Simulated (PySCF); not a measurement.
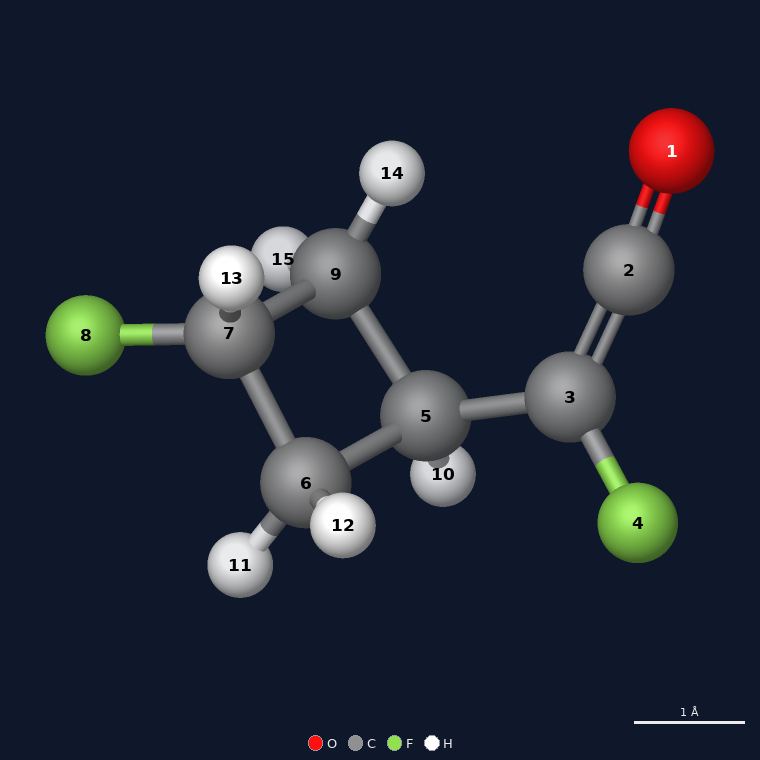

Geometry: an image of a reaction path computed with GFN2-xTB, not a minimum.

Which atoms are bonded, and how long are the bonds?

```tsv
bond	length (Å)	order
O1–C2	1.165	double
C2–C3	1.302	double
C3–F4	1.365	single
C3–C5	1.502	single
C5–C6	1.546	single
C5–C9	1.541	single
C5–H10	1.093	single
C6–C7	1.533	single
C6–H11	1.087	single
C6–H12	1.087	single
C7–F8	1.371	single
C7–C9	1.535	single
C7–H13	1.093	single
C9–H14	1.087	single
C9–H15	1.087	single
```

Time and hardware: the PBE0/pcSseg-1 NMR shielding run behind this (15 atoms in its input) took 23 s of wall time on one thread of Arm Neoverse V1, with a peak memory of 0.88 GiB. The host was shared with other jobs, which can slow a run.
